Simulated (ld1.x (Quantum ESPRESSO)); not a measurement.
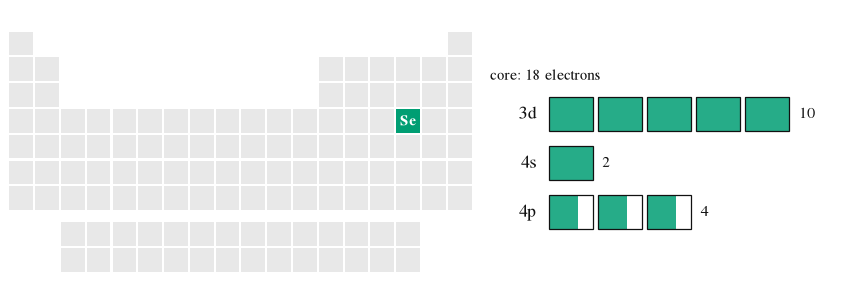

Left, the place of selenium in the periodic table; right, the valence shells of the reference configuration: a box for each of the 2l + 1 orbitals, shaded by the share of the shell that is filled, with the electron count at the right.

# Pseudopotential generation for Se (part 1 of 2)

Selenium (Se, Z = 34), core [Ar], reference valence 3d10 4s2 4p4, valence charge 16. Computed at this level: RRKJ potential, BLYP, scalar-relativistic, made with ld1.x (Quantum ESPRESSO) 7.5.

## Input file
```
 &input
   title='Se', zed=34., rel=1, dft='BLYP', iswitch=3,
   config='[Ar] 3d10 4s2 4p4',
   nld=3, rlderiv=2.15, eminld=-6.0, emaxld=5.0, deld=0.02
 /
 &inputp
   pseudotype=2, tm=.false., lloc=0,
   nlcc=.true., new_core_ps=.true.,
   file_pseudopw='Se.UPF', file_wfcaegen='ae.wfc', file_wfcncgen='nc.wfc', file_beta='beta', file_chi='chi'
 /
3
4P  2  1   4.00   0.00  1.95  1.95  0.0
3D  3  2  10.00   0.00  1.15  1.15  0.0
4S  1  0   2.00   0.00  1.40  1.40  0.0
 &test
   configts(1)='3d10 4s2 4p4'
 /
```

## Input of the test run
```
 &input
   title='Se', zed=34., rel=1, dft='BLYP', iswitch=2,
   config='[Ar] 3d10 4s2 4p4'
 /
 &test
   file_pseudo='Se.UPF', nconf=8,
   configts(1)='3d10 4s2 4p4',
   configts(2)='3d10 4s2 4p3',
   configts(3)='3d10 4s2 4p2',
   configts(4)='3d10 4s2 4p1',
   configts(5)='3d10 4s2 4p0',
   configts(6)='3d10 4s1 4p4',
   configts(7)='3d9 4s2 4p4',
   configts(8)='3d9 4s2 4p5'
 /
```

Launched with:
```bash
ld1.x < Se.in > Se.out
```

## The program's output
```
     Program LD1 v.7.5
     --------------------------- All-electron run ----------------------------

     Se
     scalar relativistic calculation

     atomic number is 34.00
     dft =BLYP   lsd =0 sic =0 latt =0  beta=0.20 tr2=1.0E-14
     Exchange-correlation= BLYP
                           (   1   3   1   3   0   0   0)
     mesh =1211 r(mesh) =  99.34906 a.u. xmin = -7.00 dx = 0.01250
     1 Ry =  13.60569312 eV, c = 137.03599908

     n l     nl                  e(Ry)          e(Ha)          e(eV)
     1 0     1S 1( 2.00)      -919.3310      -459.6655    -12508.1359
     2 0     2S 1( 2.00)      -118.1449       -59.0724     -1607.4429
     2 1     2P 1( 6.00)      -103.9357       -51.9679     -1414.1179
     3 0     3S 1( 2.00)       -15.6664        -7.8332      -213.1520
     3 1     3P 1( 6.00)       -11.2257        -5.6128      -152.7334
     3 2     3D 1(10.00)        -3.8955        -1.9477       -53.0007
     4 0     4S 1( 2.00)        -1.2637        -0.6319       -17.1938
     4 1     4P 1( 4.00)        -0.4681        -0.2341        -6.3689

     final scf error:  3.9E-15 reached in  24 iterations

     Etot =   -4860.784263 Ry,   -2430.392131 Ha,  -66134.339018 eV

     Ekin =    4960.333874 Ry,    2480.166937 Ha,   67488.780475 eV
     Encl =  -11717.264720 Ry,   -5858.632360 Ha, -159421.508023 eV
     Eh   =    2072.603806 Ry,    1036.301903 Ha,   28199.211351 eV
     Exc  =    -176.457223 Ry,     -88.228611 Ha,   -2400.822820 eV

     normalization and overlap integrals

     s(1S/1S) =  1.000000  <r> =   0.0441  <r2> =    0.0026  r(max) =   0.0287
     s(2S/2S) =  1.000000  <r> =   0.1960  <r2> =    0.0453  r(max) =   0.1651
     s(2P/2P) =  1.000000  <r> =   0.1711  <r2> =    0.0359  r(max) =   0.1318
     s(3S/3S) =  1.000000  <r> =   0.5742  <r2> =    0.3798  r(max) =   0.5021
     s(3P/3P) =  1.000000  <r> =   0.5898  <r2> =    0.4082  r(max) =   0.5021
     s(3D/3D) =  1.000000  <r> =   0.6310  <r2> =    0.4986  r(max) =   0.4544
     s(4S/4S) =  1.000000  <r> =   1.7898  <r2> =    3.6890  r(max) =   1.5085
     s(4P/4P) =  1.000000  <r> =   2.3115  <r2> =    6.3479  r(max) =   1.7970

     ------------------------ End of All-electron run ------------------------

     --------------------- Generating NC pseudopotential ---------------------

      Generating local pot.: lloc=0, matching radius rcloc =   1.4000

      Computing core charge for nlcc:

       r > 0.26 : true rho core
      Core charge pseudized with two Bessel functions
      Integrated core pseudo-charge :  15.36

      Wfc   4P  rcut= 1.961  Estimated cut-off energy=       45.41 Ry
      This function has    0 nodes for 0 < r <    1.961

      Wfc   3D  rcut= 1.160  Estimated cut-off energy=      176.88 Ry
      This function has    0 nodes for 0 < r <    1.160

     ------------------- End of pseudopotential generation -------------------

     --------------------------- All-electron run ----------------------------

     Se
     scalar relativistic calculation

     atomic number is 34.00
     dft =BLYP   lsd =0 sic =0 latt =0  beta=0.20 tr2=1.0E-14
     Exchange-correlation= BLYP
                           (   1   3   1   3   0   0   0)
     mesh =1211 r(mesh) =  99.34906 a.u. xmin = -7.00 dx = 0.01250
     1 Ry =  13.60569312 eV, c = 137.03599908

     n l     nl                  e(Ry)          e(Ha)          e(eV)
     1 0     1S 1( 2.00)      -919.3310      -459.6655    -12508.1359
     2 0     2S 1( 2.00)      -118.1449       -59.0724     -1607.4429
     2 1     2P 1( 6.00)      -103.9357       -51.9679     -1414.1179
     3 0     3S 1( 2.00)       -15.6664        -7.8332      -213.1520
     3 1     3P 1( 6.00)       -11.2257        -5.6128      -152.7334
     3 2     3D 1(10.00)        -3.8955        -1.9477       -53.0007
     4 0     4S 1( 2.00)        -1.2637        -0.6319       -17.1938
     4 1     4P 1( 4.00)        -0.4681        -0.2341        -6.3689

     final scf error:  3.9E-15 reached in  24 iterations

     Etot =   -4860.784263 Ry,   -2430.392131 Ha,  -66134.339018 eV

     Ekin =    4960.333874 Ry,    2480.166937 Ha,   67488.780475 eV
     Encl =  -11717.264720 Ry,   -5858.632360 Ha, -159421.508023 eV
     Eh   =    2072.603806 Ry,    1036.301903 Ha,   28199.211351 eV
     Exc  =    -176.457223 Ry,     -88.228611 Ha,   -2400.822820 eV

     normalization and overlap integrals

     s(1S/1S) =  1.000000  <r> =   0.0441  <r2> =    0.0026  r(max) =   0.0287
     s(2S/2S) =  1.000000  <r> =   0.1960  <r2> =    0.0453  r(max) =   0.1651
     s(2P/2P) =  1.000000  <r> =   0.1711  <r2> =    0.0359  r(max) =   0.1318
     s(3S/3S) =  1.000000  <r> =   0.5742  <r2> =    0.3798  r(max) =   0.5021
     s(3P/3P) =  1.000000  <r> =   0.5898  <r2> =    0.4082  r(max) =   0.5021
     s(3D/3D) =  1.000000  <r> =   0.6310  <r2> =    0.4986  r(max) =   0.4544
     s(4S/4S) =  1.000000  <r> =   1.7898  <r2> =    3.6890  r(max) =   1.5085
     s(4P/4P) =  1.000000  <r> =   2.3115  <r2> =    6.3479  r(max) =   1.7970

     ------------------------ End of All-electron run ------------------------

     Computing logarithmic derivative in   2.15418

       Warning: n=3, l=2 expected 0 nodes, found 1
       Setting wfc to zero for this iteration
       (This warning will only be printed once per wavefunction)

     Computing logarithmic derivative in   2.15418
     Computing the partial wave expansion
       no projector for channel:   0
     R is outside the sphere for l=    1 j= 0.00
     R is outside the sphere for l=    2 j= 0.00

     ---------------------- Testing the pseudopotential ----------------------

     Se
     scalar relativistic calculation

     atomic number is 34.00   valence charge is 16.00
     dft =BLYP   lsd =0 sic =0 latt =0  beta=0.20 tr2=1.0E-14
     mesh =1211 r(mesh) =  99.34906 xmin = -7.00 dx = 0.01250

     n l     nl             e AE (Ry)        e PS (Ry)    De AE-PS (Ry)
     3 2     3D   1(10.00)       -3.89548       -3.89548        0.00000
     1 0     4S   1( 2.00)       -1.26372       -1.26373        0.00001
     2 1     4P   1( 4.00)       -0.46810       -0.46811        0.00000

     eps = 4.9E-15  iter = 19

     Etot =   -4860.784263 Ry,   -2430.392131 Ha,  -66134.339018 eV
     Etotps =  -325.678095 Ry,    -162.839047 Ha,   -4431.076217 eV

     Ekin =     251.317129 Ry,     125.658564 Ha,    3419.343730 eV
     Encl =    -362.621152 Ry,    -181.310576 Ha,   -4933.712114 eV
     Ehrt =     210.436393 Ry,     105.218196 Ha,    2863.132979 eV
     Ecxc =    -112.605435 Ry,     -56.302718 Ha,   -1532.074994 eV
     (Ecc =     -76.588606 Ry,     -38.294303 Ha,   -1042.041070 eV)
     Epseu=    -312.205029 Ry,    -156.102515 Ha,   -4247.765818 eV

     ---------------------- End of pseudopotential test ----------------------
```

## Output of the test run (extracts)
```
     ---------------------- Testing the pseudopotential ----------------------

     Se
     scalar relativistic calculation

     atomic number is 34.00   valence charge is 16.00
     dft =BLYP   lsd =0 sic =0 latt =0  beta=0.20 tr2=1.0E-14
     mesh =1211 r(mesh) =  99.34906 xmin = -7.00 dx = 0.01250

     n l     nl             e AE (Ry)        e PS (Ry)    De AE-PS (Ry)
     3 2     3D   1(10.00)       -3.89548       -3.89548        0.00000
     1 0     4S   1( 2.00)       -1.26372       -1.26373        0.00001
     2 1     4P   1( 4.00)       -0.46810       -0.46811        0.00000

     eps = 7.0E-15  iter = 27

     Etot =   -4860.784263 Ry,   -2430.392131 Ha,  -66134.339017 eV
     Etotps =  -325.678094 Ry,    -162.839047 Ha,   -4431.076210 eV

     Ekin =     251.317129 Ry,     125.658564 Ha,    3419.343730 eV
     Encl =    -362.621152 Ry,    -181.310576 Ha,   -4933.712116 eV
     Ehrt =     210.436393 Ry,     105.218196 Ha,    2863.132979 eV
     Ecxc =    -112.605435 Ry,     -56.302718 Ha,   -1532.074994 eV
     (Ecc =     -76.588606 Ry,     -38.294303 Ha,   -1042.041070 eV)
     Epseu=    -312.205029 Ry,    -156.102514 Ha,   -4247.765809 eV

     ---------------------- End of pseudopotential test ----------------------

     ---------------------- Testing the pseudopotential ----------------------

     Se
     scalar relativistic calculation

     atomic number is 34.00   valence charge is 16.00
     dft =BLYP   lsd =0 sic =0 latt =0  beta=0.20 tr2=1.0E-14
     mesh =1211 r(mesh) =  99.34906 xmin = -7.00 dx = 0.01250

     n l     nl             e AE (Ry)        e PS (Ry)    De AE-PS (Ry)
     3 2     3D   1(10.00)       -4.66494       -4.65959       -0.00535  !
     1 0     4S   1( 2.00)       -1.96697       -1.96686       -0.00011
     2 1     4P   1( 3.00)       -1.12265       -1.12256       -0.00009

     eps = 4.4E-15  iter = 30

     Etot =   -4859.997473 Ry,   -2429.998737 Ha,  -66123.634200 eV
     Etotps =  -324.891202 Ry,    -162.445601 Ha,   -4420.369987 eV
     dEtot_ae =       0.786790 Ry
     dEtot_ps =       0.786893 Ry,   Delta E=      -0.000103 Ry

     Ekin =     250.930597 Ry,     125.465298 Ha,    3414.084695 eV
     Encl =    -350.334917 Ry,    -175.167458 Ha,   -4766.549365 eV
     Ehrt =     198.939112 Ry,      99.469556 Ha,    2706.704504 eV
     Ecxc =    -112.047616 Ry,     -56.023808 Ha,   -1524.485474 eV
     (Ecc =     -76.588606 Ry,     -38.294303 Ha,   -1042.041070 eV)
     Epseu=    -312.378378 Ry,    -156.189189 Ha,   -4250.124347 eV

     ---------------------- End of pseudopotential test ----------------------

     ---------------------- Testing the pseudopotential ----------------------

     Se
     scalar relativistic calculation

     atomic number is 34.00   valence charge is 16.00
     dft =BLYP   lsd =0 sic =0 latt =0  beta=0.20 tr2=1.0E-14
     mesh =1211 r(mesh) =  99.34906 xmin = -7.00 dx = 0.01250

     n l     nl             e AE (Ry)        e PS (Ry)    De AE-PS (Ry)
     3 2     3D   1(10.00)       -5.56183       -5.54686       -0.01496  !
     1 0     4S   1( 2.00)       -2.76139       -2.76078       -0.00061
     2 1     4P   1( 2.00)       -1.86527       -1.86453       -0.00074

     eps = 4.3E-15  iter = 16

     Etot =   -4858.510144 Ry,   -2429.255072 Ha,  -66103.398053 eV
     Etotps =  -323.403979 Ry,    -161.701989 Ha,   -4400.135291 eV
     dEtot_ae =       2.274119 Ry
     dEtot_ps =       2.274116 Ry,   Delta E=       0.000003 Ry

     Ekin =     250.354762 Ry,     125.177381 Ha,    3406.250068 eV
     Encl =    -336.074602 Ry,    -168.037301 Ha,   -4572.527904 eV
     Ehrt =     186.437953 Ry,      93.218977 Ha,    2536.617580 eV
     Ecxc =    -111.404445 Ry,     -55.702222 Ha,   -1515.734685 eV
     (Ecc =     -76.588606 Ry,     -38.294303 Ha,   -1042.041070 eV)
     Epseu=    -312.717648 Ry,    -156.358824 Ha,   -4254.740350 eV

     ---------------------- End of pseudopotential test ----------------------

     ---------------------- Testing the pseudopotential ----------------------

     Se
     scalar relativistic calculation

     atomic number is 34.00   valence charge is 16.00
     dft =BLYP   lsd =0 sic =0 latt =0  beta=0.20 tr2=1.0E-14
     mesh =1211 r(mesh) =  99.34906 xmin = -7.00 dx = 0.01250

     n l     nl             e AE (Ry)        e PS (Ry)    De AE-PS (Ry)
     3 2     3D   1(10.00)       -6.56367       -6.53395       -0.02972  !
     1 0     4S   1( 2.00)       -3.62590       -3.62401       -0.00189
     2 1     4P   1( 1.00)       -2.67695       -2.67441       -0.00254

     eps = 7.9E-15  iter = 13

     Etot =   -4856.244555 Ry,   -2428.122277 Ha,  -66072.573142 eV
     Etotps =  -321.139551 Ry,    -160.569775 Ha,   -4369.326178 eV
     dEtot_ae =       4.539708 Ry
     dEtot_ps =       4.538544 Ry,   Delta E=       0.001164 Ry

     Ekin =     249.611881 Ry,     124.805941 Ha,    3396.142654 eV
     Encl =    -320.228650 Ry,    -160.114325 Ha,   -4356.932742 eV
     Ehrt =     173.427607 Ry,      86.713804 Ha,    2359.602801 eV
     Ecxc =    -110.709951 Ry,     -55.354976 Ha,   -1506.285624 eV
     (Ecc =     -76.588606 Ry,     -38.294303 Ha,   -1042.041070 eV)
     Epseu=    -313.240438 Ry,    -156.620219 Ha,   -4261.853267 eV

     ---------------------- End of pseudopotential test ----------------------

     ---------------------- Testing the pseudopotential ----------------------

     Se
     scalar relativistic calculation

     atomic number is 34.00   valence charge is 16.00
     dft =BLYP   lsd =0 sic =0 latt =0  beta=0.20 tr2=1.0E-14
     mesh =1211 r(mesh) =  99.34906 xmin = -7.00 dx = 0.01250

     n l     nl             e AE (Ry)        e PS (Ry)    De AE-PS (Ry)
     3 2     3D   1(10.00)       -7.65669       -7.60614       -0.05055  !
     1 0     4S   1( 2.00)       -4.54686       -4.54245       -0.00441
     2 1     4P   1( 0.00)       -3.54506       -3.53878       -0.00629  !

     eps = 5.8E-16  iter = 14

     Etot =   -4853.138301 Ry,   -2426.569151 Ha,  -66030.310407 eV
     Etotps =  -318.037032 Ry,    -159.018516 Ha,   -4327.114265 eV
     dEtot_ae =       7.645962 Ry
     dEtot_ps =       7.641062 Ry,   Delta E=       0.004900 Ry

     Ekin =     248.722100 Ry,     124.361050 Ha,    3384.036560 eV
     Encl =    -303.044799 Ry,    -151.522399 Ha,   -4123.134537 eV
     Ehrt =     160.238797 Ry,      80.119399 Ha,    2180.159903 eV
     Ecxc =    -109.991367 Ry,     -54.995683 Ha,   -1496.508781 eV
     (Ecc =     -76.588606 Ry,     -38.294303 Ha,   -1042.041070 eV)
     Epseu=    -313.961764 Ry,    -156.980882 Ha,   -4271.667410 eV

     ---------------------- End of pseudopotential test ----------------------
```

(Continued in part 2.) Outcome of the run: generated; ld1.x warns of wrong node counts.

Timing: the run behind this took 1.5 s of wall time on one thread (processor not recorded).
